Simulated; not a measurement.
# A failed many-body run on MgBrF (1T monolayer (Janus))

What is wrong with this input for MgBrF (1T monolayer (Janus))?

Main program and level: unnamed code; G0W0 on LDA, plane waves, PAW.

### Step 1. The structure

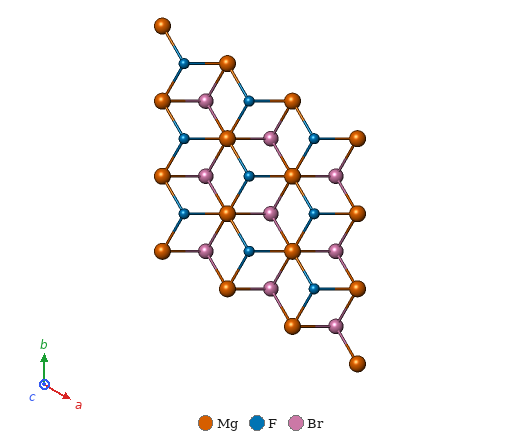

Start, viewed from above; magnesium orange, fluorine blue, bromine pink. 3×3×1 cells are drawn. Some periodic images of atoms are drawn too.

The cell holds 3 atoms: 1 Mg, 1 F and 1 Br. Cell: a = 3.414 Å, b = 3.414 Å, c = 28.000 Å, α = 90.0°, β = 90.0°, γ = 120.0°. Vacuum lies along c.

The structure was relaxed with LDA. The runs that relaxed it are not among those shown. The default PAW set here is soft_2. Its files were made with PBE. The Coulomb interaction is cut off across the vacuum.

### Step 2. First try

The input, input.yaml:

```yaml
crystal:
  lattice:
    - [3.4137877791, 0.0, 0.0]
    - [-1.7068938896, 2.9564269398, 0.0]
    - [0.0, 0.0, 28.0]
  atoms:
    - { symbol: Mg, position: [0.0, 0.0, 0.5146408325] }
    - { symbol: F, position: [0.3333333333, 0.6666666667, 0.5432973803] }
    - { symbol: Br, position: [0.6666666667, 0.3333333333, 0.4567026197] }
  periodic: [true, true, false]
kpoints:
  mp_grid: { grid: [6, 6, 1] }
hamiltonian:
  xc: lda
scf:
  occupations: { method: fixed }
gw:
  n_empty_bands: 298
  ecut_chi: 60
  qp_bands: [v2, c2]
  qp_kpoints: [[0.137, 0.291, 0]]
  screening: { model: contour_deformation }
```

The run is started by

```
dft run input.yaml --threads 4 --pin off --max-ram 13824MiB --backend cpu --events-out ev --progress --plain --runs-dir out
```

Numbers of over 12 decimals in the logs are rounded to 6 here.

Output:

```text
Error: invalid value for `gw.qp_kpoints`: the listed point [0.137, 0.291, 0.0] is no point of the k-mesh [6, 6, 1] (kpoints.mp_grid); the nearest is [0.166667, 0.333333, 0.0]
```

Wall time 0.1 s (4 threads of Arm Neoverse V1, shared host); peak memory 0.099 GiB.

Q: What is the fault?

The run ended with an error.

The fault: point off the mesh. Quasiparticle levels are computed on points of the mesh alone.

### Step 3. A better input

Now the one-shot GW correction: screening in the RPA, then the self-energy of the levels asked for.

input.yaml, as its differences from that of step 2:

```diff
@@ -16,7 +16,8 @@
   occupations: { method: fixed }
+  convergence: { dr2_threshold: 1.0e-10 }
 gw:
-  n_empty_bands: 298
-  ecut_chi: 60
+  n_empty_bands: 375
+  ecut_chi: 70.0
   qp_bands: [v2, c2]
-  qp_kpoints: [[0.137, 0.291, 0]]
+  qp_kpoints: band_edges
   screening: { model: contour_deformation }
```

Output:

```text
[...]
Crystal: 3 atoms, lattice volume = 282.593 Å³
Basis set: ecut = 420 eV, 5517 PW (Γ)
Bands: 16, of which v1, the nominal top of the filled ones, is band 12 counted from 1 (11 counted from 0)
Symmetry: 6 space group operations
[...]
k-points: 7 of 36 (time reversal used)
[...]
SCF iter   1: F=—  HF=-5393.282384 eV  |F-HF|=—  |Δ(HF+E_count)|=         —  Δρ=4.78e-3  dr2=5.69e-2  ethr=1.77e-3  ⟨swp⟩=7.1  Hψ=696  notcnv=0  defer=14
[...]
SCF iter  10: F=-5393.262800 eV  HF=-5393.262800 eV  |F-HF|=5.46e-12  |Δ(HF+E_count)|=  1.82e-12  Δρ=2.31e-8  dr2=1.28e-12  ethr=1.00e-12  ⟨swp⟩=14.9  Hψ=707  notcnv=0
SCF 1 converged in 10 iterations: F = -5393.262800 eV  dr2 = 1.28e-12
[...]
NSCF: frozen V_eff on 7 k-points
G₀W₀ screening: q 1/7
[... further progress lines ...]
SCF converged after 10 iterations
Free energy (F): -5393.262800 eV
[...]
0    11     -5.7323   -20.6420     1.7443   -17.4497  0.8258    -7.2042    -7.1803  root
     0    12     -5.7323   -20.6420     1.7443   -17.4497  0.8258    -7.2042    -7.1803  root
     0    13     -3.2174    -5.2326    -2.4043    -9.2778  0.8819    -1.5510    -1.5766  root
     0    14     -0.7779    -0.9543    -0.6842    -1.9757  0.9567    -0.4405    -0.4408  root
     1    11     -7.1387   -19.7515     1.9778   -16.2062  0.8154    -8.7423    -8.7062  root
     1    12     -6.0262   -20.4592     1.8017   -17.1725  0.8238    -7.5376    -7.5113  root
     1    13     -2.5925    -5.4862    -2.3753    -9.5447  0.8795    -0.8791    -0.9095  root
     1    14     -0.2905    -0.9618    -0.7011    -2.0124  0.9551     0.0591     0.0590  root
[...]
5    11     -7.7477   -20.2565     2.1693   -16.3874  0.8148    -9.4916    -9.4475  root
     5    12     -7.5464   -19.8325     2.1770   -16.0153  0.8111    -9.2325    -9.1866  root
     5    13     -0.1599    -6.5765    -2.8527   -11.4080  0.8605     1.8753     1.8188  root
     5    14      0.9674    -5.4030    -2.8176   -10.0016  0.8610     2.7884     2.7485  root
[key lines of the parts left out:]
Fermi energy:    -5.732340 eV
```

Elapsed: 2.2 min, on 4 threads; peak memory 3.1 GiB; 8.3 min of CPU time.

Reading the cycles: dr2 is the Hartree energy of the density residual (eV), the measure of convergence; HF is the Harris–Foulkes estimate of the energy, which meets the free energy F at convergence.

This step gave:

```
bands summed                                 : 387
plane waves in the screening matrix          : 381
q-points in the mesh                         : 36
G0W0 gap on the mesh                         : 5.604 eV
k of the valence top                         : 0, 0, 0
k of the conduction bottom                   : 0, 0, 0
starting gap on the mesh                     : 2.515 eV
Z at the valence top                         : 0.8258
Z at the conduction bottom                   : 0.8819
least direct G0W0 gap on the computed points : 5.604 eV
```

The gap on the mesh goes from 2.51 eV to 5.60 eV, a correction of +3.09 eV. Between the two edge states, bare exchange in place of the xc potential would open the gap by 7.24 eV, and correlation takes back 4.15 eV.

### Step 4. What came out

| Quantity | Value |
| --- | --- |
| first try | refused after 0.1 s |
| better run | G0W0 gap on the mesh 5.60 eV (6×6×1 mesh, 375 empty bands, screening to 70 eV) |

In words: The second run differs in: empty bands, screening cutoff (eV) and points asked. Bands and cutoff are finite, so the gap is not at the basis limit. The miss can reach some tenths of an eV and take either sign; the mesh is an error of its own. The mesh in the plane is coarse for a sheet; gap and any exciton binding can still move on denser ones. The many-body steps are scalar-relativistic: spin-orbit coupling is not in them.

[Paths, hosts, dates, memory and timing lines, banners, echoed tables and standing remarks are left out of the program output.]

[Logs are printed without paths, hosts, clocks, repeated set-up lines and the standing remarks that a program may print on its own settings, such as how far it seeks lower states.]

[Runs of the session that timed out or met a known fault of the program may be left out.]

[Cells called generated may have been cut or substituted from an entry of the Crystallography Open Database or the Materials Project.]

[Hosts, paths, dates, database ids (printed as entryN), source tags and the programs' standing remarks are cut or masked in the printed files.]
